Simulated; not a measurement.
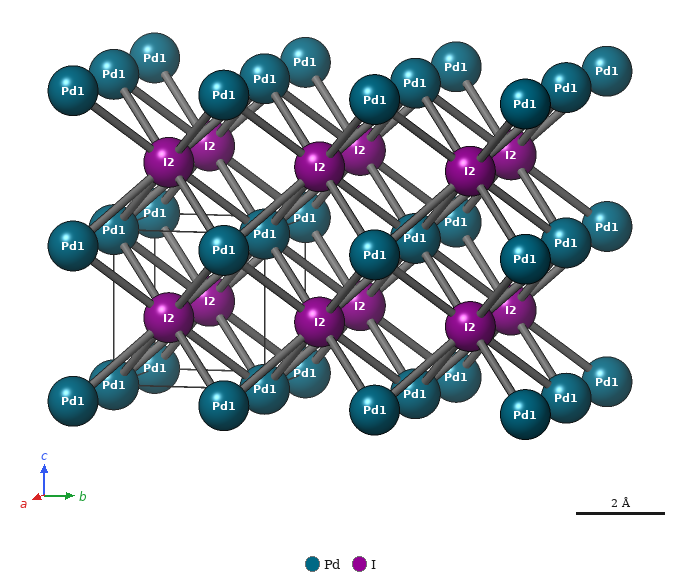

*The starting structure (ball-and-stick view of the cell of the calculation, repeated 2 × 3 × 2, seen slightly off an axis; atoms are numbered from 1 in the order of the input).*

Near neighbours in the crystal (not all of them lie inside the picture): Pd has 8 I at 3.09 Å; I has 8 Pd at 3.09 Å.

**Geometry relaxation, with input and output: PdI**

PdI (2 atoms in the cell), computed with DFT PBE, scalar-relativistic, plane waves, PAW, no spin polarisation.

The structure was made by swapping elements on the sites of another compound; it need not be a known phase. It belongs to a series of runs on one base structure; here: caesium chloride type (Pm-3m, No. 221). Figures and captions count atoms from 1; the log counts them from 0 in places.

What the program printed:
```
Engine: dft, x86_64-unknown-linux-gnu
Pseudopotentials: kind: paw
Pseudopotential: Pd, paw, valence charge 18, recommended cutoff 420 eV (normal), Pd.paw
Pseudopotential: I, paw, valence charge 17, recommended cutoff 420 eV (normal), I.paw
Functional definition: PBE
  parameter kappa = 0.804
  parameter beta = 0.06672455060314922
  exchange = pbe_x(kappa = kappa, mu = beta*pi^2/3)
  correlation = pbe_c(beta = beta)
Crystal: 2 atoms, lattice volume = 45.514 Å³
Basis set: ecut = 420 eV, 895 PW (Γ), exchange–correlation on 48×48×48 points (8 copies of the dense FFT grid, shifted against one another)
Bands: 22, of which v1, the nominal top of the filled ones, is band 18 counted from 1 (17 counted from 0)
Symmetry: 48 space group operations
Space group: Pm-3m (ITA 221), of the structure as read, at distance tolerance 3.6e-5 Å
k-points: 165 of 4096
Non-local potential: Pd, projectors of the file, l = 0: 2, l = 1: 2, l = 2: 2, l = 3: 1
Non-local potential: I, projectors of the file, l = 0: 2, l = 1: 2, l = 2: 2, l = 3: 2
PAW form: soft (Blöchl's): semilocal exchange-correlation on the pseudo side does not see the compensation charge
PAW one-centre angular grid: Pd, 590 points (default); XC on 64 Gauss nodes
PAW one-centre angular grid: I, 590 points (default); XC on 64 Gauss nodes
Initial density: superposition of atomic densities (neutral atoms: chi_scale 0, normalization atom), corrected by the library's trained network
Initial wavefunctions: pseudopotential atomic-orbital guess
Functional: x = pbe(κ = 0.804, μ = 0.2195149727645171), c = pbe(β = 0.06672455060314922)
SCF iter   1: F=—  HF=-14485.029030 eV  |F-HF|=—  |Δ(HF+E_count)|=         —  Δρ=2.45e-3  dr2=6.35e-4  ethr=1.77e-3  ⟨swp⟩=5.8  Hψ=17306  notcnv=0
preconditioner: auto → Kerker (q_TF=auto, 2.611 Å⁻¹)  [metal: Δε(μ)=0.007 eV  Ē_g=9.224 eV  σ=0.100 eV  W_gap=0.04  n_scr=18 (ndim 8)  ℏωp=22.7 eV  f_vac=0.000  D(μ)=3.62/eV (n_scr^D=32)]
SCF iter   2: F=—  HF=-14485.029124 eV  |F-HF|=—  |Δ(HF+E_count)|=   9.40e-5  Δρ=1.32e-3  dr2=2.23e-4  ethr=1.81e-6  ⟨swp⟩=2.9  Hψ=7436  notcnv=0
SCF iter   3: F=—  HF=-14485.029215 eV  |F-HF|=—  |Δ(HF+E_count)|=   9.08e-5  Δρ=5.61e-4  dr2=4.08e-5  ethr=6.36e-7  ⟨swp⟩=2.4  Hψ=5406  notcnv=0
SCF iter   4: F=—  HF=-14485.029188 eV  |F-HF|=—  |Δ(HF+E_count)|=   2.64e-5  Δρ=7.87e-5  dr2=2.50e-6  ethr=1.17e-7  ⟨swp⟩=2.4  Hψ=4635  notcnv=0
SCF iter   5: F=—  HF=-14485.029189 eV  |F-HF|=—  |Δ(HF+E_count)|=   6.72e-7  Δρ=1.98e-5  dr2=1.78e-7  ethr=7.13e-9  ⟨swp⟩=2.6  Hψ=5731  notcnv=0
SCF iter   6: F=-14485.029189 eV  HF=-14485.029189 eV  |F-HF|=9.66e-9  |Δ(HF+E_count)|=   5.73e-8  Δρ=7.32e-6  dr2=2.22e-8  ethr=2.86e-10  ⟨swp⟩=5.8  Hψ=14912  notcnv=0
SCF 1 converged in 6 iterations: F = -14485.029189 eV  dr2 = 2.22e-8
  greatest PAW one-centre occupation: 1.000 electrons in one spin orbital (limit 2), on the Pd atom at site 0 (counted from 0), in its partial waves of l = 0
relax step   1: F+E_penalty+E_count = -14485.02918910 eV  Δ(F+E_penalty+E_count) = +0.000e0 eV  max|allowed force component| = 1.019e-29 eV/Å  Δτ_max = 0.0000 Å  P = +0.396 GPa  Ω = 45.514 Å³  (6 SCF iters, dr2 threshold 1.00e-7 eV, accepted)
Crystal: 2 atoms, lattice volume = 45.919 Å³
Initial density: handed on by an earlier stage of this run
Initial wavefunctions: those handed on with the density
iter 1 solved again at ethr=6.56e-8 eV; its pass at ethr=3.10e-3 eV (dr2=2.30e-5 eV) is discarded
SCF iter   1: F=—  HF=-14485.029454 eV  |F-HF|=—  |Δ(HF+E_count)|=         —  Δρ=3.01e-4  dr2=4.66e-5  ethr=6.56e-8  ⟨swp⟩=3.1  Hψ=21111  notcnv=0
eigensolver tolerance schedule calibrated: the retry pair's looser diagonalisation under-reported the residual by θ = 0.51 (0.11/decade); ethr = c·dr2/N_el runs at the constant in force after the calibration composes with the one it found (an armed cap, an earlier calibration), c = 8.5e-2
preconditioner: auto → Kerker (q_TF=auto, 2.608 Å⁻¹)  [metal: Δε(μ)=0.004 eV  Ē_g=9.179 eV  σ=0.100 eV  W_gap=0.02  n_scr=18 (ndim 8)  ℏωp=22.6 eV  f_vac=0.000  D(μ)=3.64/eV (n_scr^D=32)]
SCF iter   2: F=—  HF=-14485.029394 eV  |F-HF|=—  |Δ(HF+E_count)|=   6.01e-5  Δρ=1.65e-4  dr2=9.82e-6  ethr=6.56e-8  ⟨swp⟩=2.0  Hψ=4520  notcnv=0
SCF iter   3: F=—  HF=-14485.029394 eV  |F-HF|=—  |Δ(HF+E_count)|=   2.30e-8  Δρ=9.05e-5  dr2=3.64e-6  ethr=2.38e-8  ⟨swp⟩=1.0  Hψ=3630  notcnv=0
SCF iter   4: F=-14485.029394 eV  HF=-14485.029394 eV  |F-HF|=2.62e-8  |Δ(HF+E_count)|=   1.97e-7  Δρ=1.25e-5  dr2=4.18e-8  ethr=4.85e-10  ⟨swp⟩=4.4  Hψ=17913  notcnv=0
SCF 2 converged in 4 iterations: F = -14485.029394 eV  dr2 = 4.18e-8
relax step   2: F+E_penalty+E_count = -14485.02939410 eV  Δ(F+E_penalty+E_count) = -2.050e-4 eV  max|allowed force component| = 3.944e-30 eV/Å  Δτ_max = 0.0000 Å  P = -0.161 GPa  Ω = 45.919 Å³  energy of the carried Pulay correction = -8.513e-5 eV  (4 SCF iters, dr2 threshold 2.00e-7 eV, accepted)
Crystal: 2 atoms, lattice volume = 45.801 Å³
iter 1 solved again at ethr=5.74e-9 eV; its pass at ethr=3.10e-3 eV (dr2=2.01e-6 eV) is discarded
SCF iter   1: F=—  HF=-14485.029532 eV  |F-HF|=—  |Δ(HF+E_count)|=         —  Δρ=8.92e-5  dr2=3.85e-6  ethr=5.74e-9  ⟨swp⟩=3.1  Hψ=20973  notcnv=0
preconditioner: auto → Kerker (q_TF=auto, 2.609 Å⁻¹)  [metal: Δε(μ)=0.004 eV  Ē_g=9.190 eV  σ=0.100 eV  W_gap=0.02  n_scr=18 (ndim 8)  ℏωp=22.6 eV  f_vac=0.000  D(μ)=3.63/eV (n_scr^D=32)]
SCF iter   2: F=—  HF=-14485.029479 eV  |F-HF|=—  |Δ(HF+E_count)|=   5.31e-5  Δρ=4.88e-5  dr2=7.40e-7  ethr=5.74e-9  ⟨swp⟩=2.0  Hψ=4506  notcnv=0
SCF iter   3: F=—  HF=-14485.029479 eV  |F-HF|=—  |Δ(HF+E_count)|=   2.47e-8  Δρ=2.58e-5  dr2=2.67e-7  ethr=2.11e-9  ⟨swp⟩=1.0  Hψ=3630  notcnv=0
SCF iter   4: F=-14485.029479 eV  HF=-14485.029479 eV  |F-HF|=1.93e-9  |Δ(HF+E_count)|=   9.01e-9  Δρ=3.43e-6  dr2=3.41e-9  ethr=1.86e-10  ⟨swp⟩=4.3  Hψ=16417  notcnv=0
SCF 3 converged in 4 iterations: F = -14485.029479 eV  dr2 = 3.41e-9
relax step   3: F+E_penalty+E_count = -14485.02947907 eV  Δ(F+E_penalty+E_count) = -8.496e-5 eV  max|allowed force component| = 1.578e-30 eV/Å  Δτ_max = 0.0000 Å  P = -0.002 GPa  Ω = 45.801 Å³  energy of the carried Pulay correction = -6.044e-5 eV  (4 SCF iters, dr2 threshold 6.50e-8 eV, accepted)
Initial wavefunctions: pseudopotential atomic-orbital guess (no wavefunctions were taken with the density)
iter 1 solved again at ethr=6.92e-8 eV; its pass at ethr=3.10e-3 eV (dr2=2.42e-5 eV) is discarded
SCF iter   1: F=—  HF=-14485.029595 eV  |F-HF|=—  |Δ(HF+E_count)|=         —  Δρ=1.09e-5  dr2=1.22e-8  ethr=6.92e-8  ⟨swp⟩=3.7  Hψ=26492  notcnv=0
preconditioner: auto → Kerker (q_TF=auto, 2.609 Å⁻¹)  [metal: Δε(μ)=0.004 eV  Ē_g=9.191 eV  σ=0.100 eV  W_gap=0.02  n_scr=18 (ndim 8)  ℏωp=22.6 eV  f_vac=0.000  D(μ)=3.63/eV (n_scr^D=32)]
SCF iter   2: F=—  HF=-14485.029541 eV  |F-HF|=—  |Δ(HF+E_count)|=   5.36e-5  Δρ=5.67e-6  dr2=4.43e-9  ethr=3.49e-11  ⟨swp⟩=2.8  Hψ=7148  notcnv=0
SCF iter   3: F=—  HF=-14485.029541 eV  |F-HF|=—  |Δ(HF+E_count)|=   1.52e-9  Δρ=1.39e-6  dr2=6.79e-10  ethr=1.27e-11  ⟨swp⟩=2.8  Hψ=6687  notcnv=0
SCF iter   4: F=—  HF=-14485.029541 eV  |F-HF|=—  |Δ(HF+E_count)|=  9.28e-11  Δρ=5.31e-7  dr2=1.02e-10  ethr=1.94e-12  ⟨swp⟩=2.1  Hψ=4775  notcnv=0
SCF iter   5: F=—  HF=-14485.029541 eV  |F-HF|=—  |Δ(HF+E_count)|=  5.28e-11  Δρ=2.64e-7  dr2=3.15e-11  ethr=1.00e-12  ⟨swp⟩=1.0  Hψ=3637  notcnv=0
SCF iter   6: F=-14485.029541 eV  HF=-14485.029541 eV  |F-HF|=3.64e-12  |Δ(HF+E_count)|=  7.28e-12  Δρ=6.05e-8  dr2=1.98e-12  ethr=1.00e-12  ⟨swp⟩=7.1  Hψ=17586  notcnv=0
SCF 4 converged in 6 iterations: F = -14485.029541 eV  dr2 = 1.98e-12
relax step   4: F+E_penalty+E_count = -14485.02954103 eV  Δ(F+E_penalty+E_count) = -6.197e-5 eV  max|allowed force component| = 1.164e-29 eV/Å  Δτ_max = 0.0000 Å  P = -0.004 GPa  Ω = 45.801 Å³  stress off target by 4.21e-3 GPa  SCF on the basis re-selected at this cell (its energy is not comparable with the rows above)  (6 SCF iters)
```

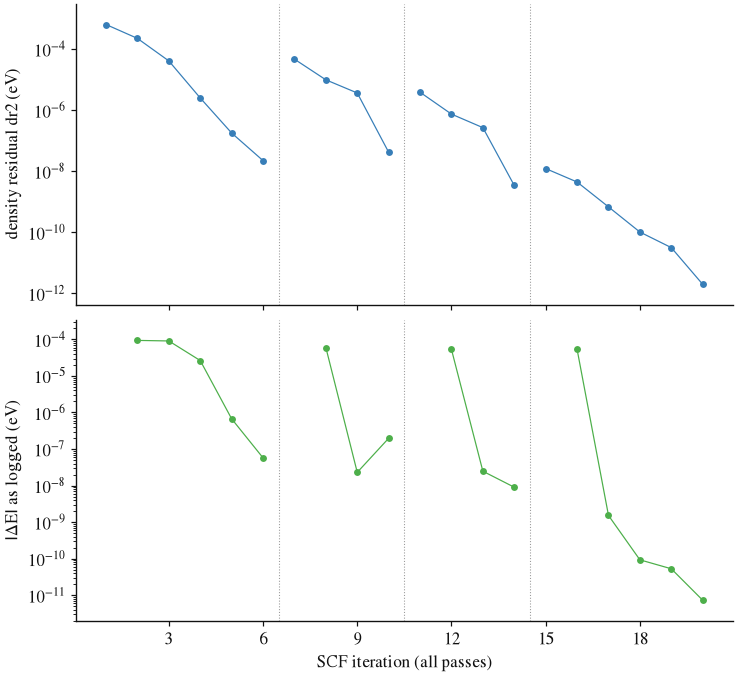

*Convergence of the self-consistent field: density residual dr2 and size of the energy change against the SCF iteration. The dotted lines part the SCF passes of the relaxation: geometry steps, rejected trials and re-solves on a re-selected basis.*

The passes take 6, 4, 4 and 6 iterations.

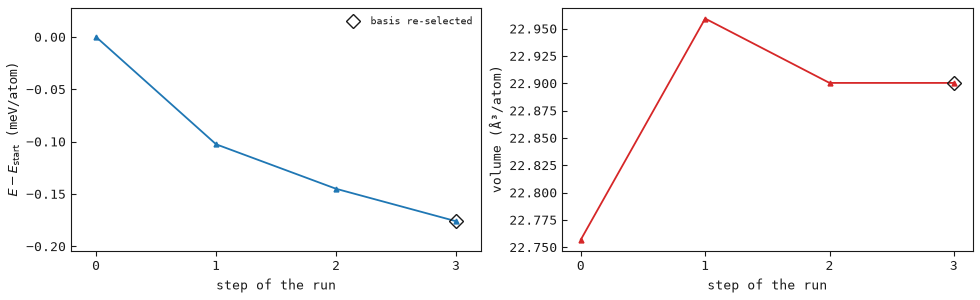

*Progress of the relaxation, step by step (the first geometry is step 0 here and step 1 in the log).*

The energy falls by 0.1 meV per atom in 2 geometry steps. All forces vanish by symmetry, so only the cell relaxes. Pressure: 0.40 GPa at the start and 0.00 GPa at the end. No atom moves by more than 0.005 Å relative to the cell. Cell: a = b = c 3.570 → 3.578 Å (+0.2 %). Volume +0.6 %. Among the contacts that change: Pd1–I2 3.092 → 3.099 Å. The space group stays Pm-3m (No. 221). A last SCF at the same geometry on a re-selected plane-wave basis shifts the energy by next to nothing (0.0 meV per atom). (Atoms are counted from 1 in the order of the input.)

```
basis re-selected at this cell: Δ(F+E_penalty+E_count) = -6.197e-5 eV, ΔP = -0.002 GPa vs the last step (what re-selecting the basis moved, of the pressure what is left beyond the Pulay correction that the steps carried, after the strain that the cell walked since its last selection, with what the two solves' SCF thresholds leave and, on support functions, any second-order correction that the steps lacked; it is no measure of the basis error at this ecutwfc). This SCF's stress stands 4.21e-3 GPa from its target on what of the cell is left free (relax.cell.stress_tol is 5.00e-2 GPa) and its largest allowed force component is 1.16e-29 eV/Å (relax.f_tol is 1.00e-2 eV/Å): within both
SCF converged after 6 iterations
Free energy (F): -14485.029541 eV
Harris-Foulkes:  -14485.029541 eV  (|F-HF|=3.64e-12)
Internal energy: -14485.011396 eV  (E = F + TS)
E sigma→0 (E₀):  -14485.020468 eV
Entropy (-TS):   -0.018145 eV (-9.073 meV/atom)
Fermi energy:    13.445952 eV
--- Per-component energies (eV) ---
  E_band       = -518.996291
  E_kinetic    = 704.022382
  E_local      = -3667.698845  (includes V_loc(G=0)·N_el)
  E_nonlocal   = 128.358927
  E_hartree    = 1700.245192
  E_xc         = -295.714376
  E_vxc        = -338.788430  (∫ρ·V_xc dr)
  E_paw        = -8566.650191  (= ΣΔE_a)
  E_vpaw       = -745.380856  (= ΣTr[D̂ρ^β])
  E_aug_tail   = 0.000175  (compensation charges beyond the density's cutoff)
  E_ewald      = -4487.574660
  E_smearing   = -0.018145  (= −TS)
  E_closure    = 0.000000  (closes the sum)
  Σ components = -14485.029541   (vs F -14485.029541, Δ=0.00e0)
--- Forces (eV/Å), atoms counted from 1 ---
  atom   1  Pd    -0.00000000    -0.00000000    -0.00000000
  atom   2  I      0.00000000    -0.00000000     0.00000000
  max |Σ_I F_I| component: 1.88e-29 eV/Å
--- Stress (GPa, compression-positive) ---
       -0.004211       0.000000      -0.000000
        0.000000      -0.004211       0.000000
       -0.000000       0.000000      -0.004211
  P = ⅓ Tr σ = -0.0042 GPa (-0.042 kbar)
--- Band table (eV; the first three rows and the last of 165) ---
  k-point 0: bands = ["-70.1665", "-35.9405", "-35.9405", "-35.9405", "-32.4928", "-32.4928", "-32.4809", "-32.4809", "-32.4809", "-1.1981", "10.6457", "10.6457", "11.4602", "11.4602", "11.4602", "11.7476", "11.7476", "11.7476", "14.2136", "19.7719", "19.7719", "25.6371"]
  k-point 1: bands = ["-70.1665", "-35.9409", "-35.9405", "-35.9405", "-32.4928", "-32.4925", "-32.4809", "-32.4809", "-32.4809", "-1.1710", "10.4629", "10.6547", "11.2619", "11.2619", "11.3617", "11.7495", "11.9765", "11.9765", "14.4776", "19.7545", "19.9223", "25.2409"]
  k-point 2: bands = ["-70.1665", "-35.9419", "-35.9404", "-35.9404", "-32.4928", "-32.4918", "-32.4810", "-32.4810", "-32.4809", "-1.0922", "9.8774", "10.6805", "10.9985", "10.9985", "11.3401", "11.7549", "12.3303", "12.3303", "15.0267", "19.7041", "20.3584", "24.3712"]
  k-point 164: bands = ["-70.1655", "-35.9487", "-35.9487", "-35.9487", "-32.4834", "-32.4834", "-32.4834", "-32.4823", "-32.4823", "1.0530", "7.9263", "7.9263", "7.9263", "12.2525", "12.2525", "13.6051", "13.6051", "13.6051", "15.5364", "15.5364", "15.5364", "17.6822"]
--- Relaxed structure (3 steps of the walk, 3 accepted, 1 SCFs on fresh bases) ---
  F+E_penalty+E_count = -14485.02954103 eV   max|allowed force component| = 1.164e-29 eV/Å   (the final SCF, on the basis selected at the relaxed cell)
  cell:  # Å, volume = 45.8008 Å³
    - [3.577868387766712, 1.604941620322695e-35, -1.2839532962581572e-34]
    - [1.4444474582904267e-34, 3.577868387766712, 1.2839532962581572e-34]
    - [-1.2839532962581572e-34, 1.2839532962581572e-34, 3.577868387766712]
  atoms:
    - { symbol: Pd, position: [2.1071041732712463e-37, 1.0535520868400396e-37, 1.0220800437180208e-48] }
    - { symbol: I, position: [0.5, 0.5, 0.5] }
```

Trajectory as extended XYZ (Å, eV, eV/Å), 4 frames, from step=1 to step=4:
```
2
Lattice="3.5704 0.0000 0.0000 0.0000 3.5704 0.0000 0.0000 0.0000 3.5704" Properties=species:S:1:pos:R:3:forces:R:3 step=1 energy=-14485.02919 pressure_GPa=0.40
Pd    0.0000    0.0000    0.0000    0.0000   0.0000   0.0000
I     1.7852    1.7852    1.7852    0.0000   0.0000   0.0000
2
Lattice="3.5809 0.0000 0.0000 0.0000 3.5809 0.0000 0.0000 0.0000 3.5809" Properties=species:S:1:pos:R:3:forces:R:3 step=2 energy=-14485.02939 pressure_GPa=-0.16
Pd    0.0000    0.0000    0.0000    0.0000   0.0000   0.0000
I     1.7905    1.7905    1.7905    0.0000   0.0000   0.0000
2
Lattice="3.5779 0.0000 0.0000 0.0000 3.5779 0.0000 0.0000 0.0000 3.5779" Properties=species:S:1:pos:R:3:forces:R:3 step=3 energy=-14485.02948 pressure_GPa=-0.00
Pd    0.0000    0.0000    0.0000    0.0000   0.0000   0.0000
I     1.7889    1.7889    1.7889    0.0000   0.0000   0.0000
2
Lattice="3.5779 0.0000 0.0000 0.0000 3.5779 0.0000 0.0000 0.0000 3.5779" Properties=species:S:1:pos:R:3:forces:R:3 step=4 energy=-14485.02954 pressure_GPa=-0.00
Pd    0.0000    0.0000    0.0000    0.0000   0.0000   0.0000
I     1.7889    1.7889    1.7889    0.0000   0.0000   0.0000
```

This output came from the following input.

The input:
```yaml
crystal:
  lattice:
    - [3.5703805913, 0.0, 0.0]
    - [0.0, 3.5703805913, 0.0]
    - [0.0, 0.0, 3.5703805913]
  atoms:
    - { symbol: Pd, position: [0.0, 0.0, 0.0] }
    - { symbol: I, position: [0.5, 0.5, 0.5] }
basis:
  ecutwfc: 420
kpoints:
  mp_grid: { grid: [16, 16, 16] }
hamiltonian:
  xc: pbe
scf:
  occupations: { method: gaussian, width: 0.1 }
output:
  forces: true
  stress: true
  eigenvalues: true
relax:
  adjacent_minimum: "off"
  f_tol: 0.01
  max_steps: 80
  cell: { stress_tol: 0.05 }
```

Command:
```bash
dft run input.yaml --threads 1 --pin off --max-ram 2560MiB --backend cpu --events-out ev --progress --plain --runs-dir out
```

Results in brief:

```tsv
quantity	value
outcome	converged
space group (tolerance 0.01 Å)	Pm-3m (221)
electrons treated	35
free energy	−14485.0295 eV
Fermi energy	13.446 eV
gap on the k-point mesh	none (metallic)
pressure	0.00 GPa
final volume	45.80 Å³
largest force (length of the vector) at the end	under 0.001 eV/Å
final cell	a = 3.578 Å, b = 3.578 Å, c = 3.578 Å, α = 90.00°, β = 90.00°, γ = 90.00°
hardware	1 thread of INTEL XEON PLATINUM @ 2.30GHz (Emerald Rapids), 24 GiB of memory available, shared host
wall time	16 s
peak memory	0.49 GiB
```

Notes:

The cell holds an odd number of electrons but the run has no spin polarisation, so it comes out as a metal.
